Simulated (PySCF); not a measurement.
C6H11ClOSi

```tsv
atom	x (Å)	y (Å)	z (Å)
Si	1.8916	-0.0359	-0.7232
O	0.6443	-1.1280	-0.5359
C	-0.5662	-0.8479	0.1171
C	-1.4625	-2.1086	0.1701
C	-2.6562	-1.5630	-0.6113
Cl	-4.0096	-2.6770	-0.8357
C	-1.9969	-0.8482	-1.8018
C	-1.5001	0.0836	-0.6747
C	-2.8571	-0.1741	0.0167
H	2.1690	0.6488	0.5791
H	3.0751	-0.8200	-1.1655
H	1.5702	1.0069	-1.7462
H	-0.3656	-0.4402	1.1260
H	-0.9724	-2.9489	-0.3398
H	-1.7401	-2.4161	1.1881
H	-1.2500	-1.4032	-2.3871
H	-2.7368	-0.3658	-2.4547
H	-1.1429	1.1023	-0.8781
H	-3.6815	0.3814	-0.4506
H	-2.9178	-0.1110	1.1146
```

Geometry: PBE0-D3(BJ)/def2-SVP.

Level of theory: CAM-B3LYP/def2-SVPD, SCF density, gas phase (PySCF 2.14.0).

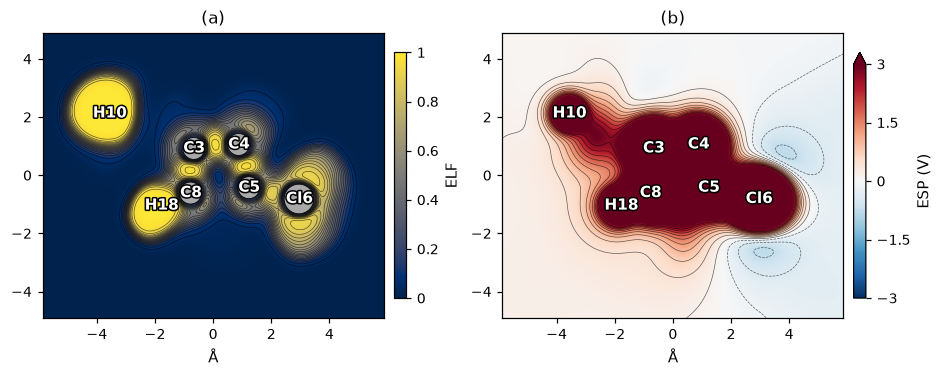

Figure 1. (a) electron localisation function; (b) electrostatic potential on the plane of atoms C3, C4 and C5. Grey discs cover the atomic cores in the ELF map.

### What do the fields say about this system?

- The plane passes through C, Cl and H nuclei.
- C–C (1.53 Å): the ELF peaks at about 0.95 between the atoms, as expected for a covalent bond.
- C–Cl (1.77 Å): the ELF peaks at about 0.90 between the atoms; localised, covalent bonding.
- C–H (1.10 Å): the ELF climbs to about 1 towards the hydrogen, as it does in any bond to H; a covalent bond by its length.
- The ELF also peaks beside Cl6, away from the bonds: lone-pair regions.
- In this plane, outside the dense part of the molecule, the potential is most negative (−0.8 V) near Cl6.

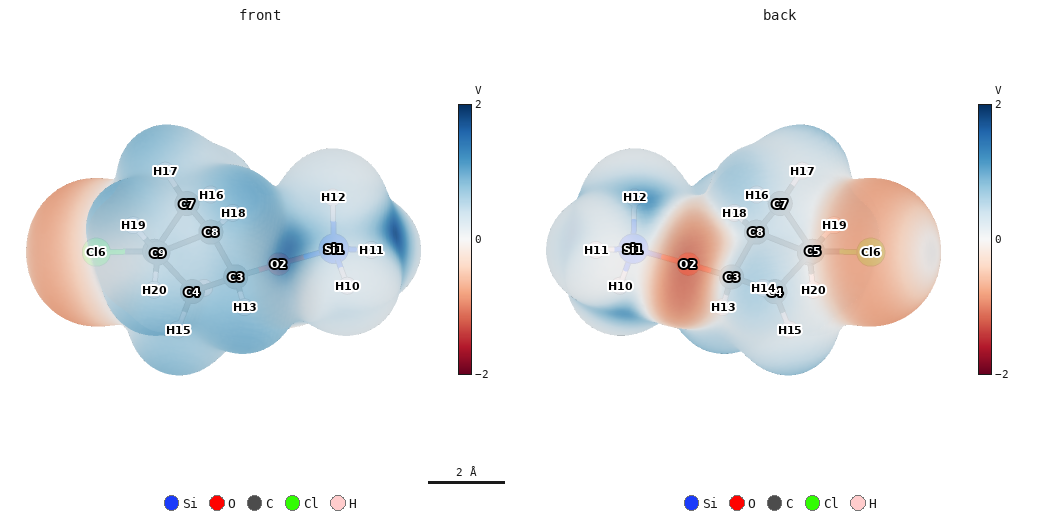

Figure 2. The electrostatic potential painted on the density surface at 0.002 e/bohr³, seen from the front and from behind; red is negative and blue positive.

### Describe the electrostatic potential map.

The most negative region (about −1.0 V, or −23 kcal/mol for a unit charge) lies over O2, the most positive (about +1.5 V, or +35 kcal/mol for a unit charge) over Si1. O2 is a likely acceptor of a hydrogen bond.

The TDDFT CAM-B3LYP/def2-SVPD run behind this (20 atoms in its input) took 22 min of wall time on one thread of Arm Neoverse N1, with a peak memory of 1.5 GiB. The host was shared with other jobs.
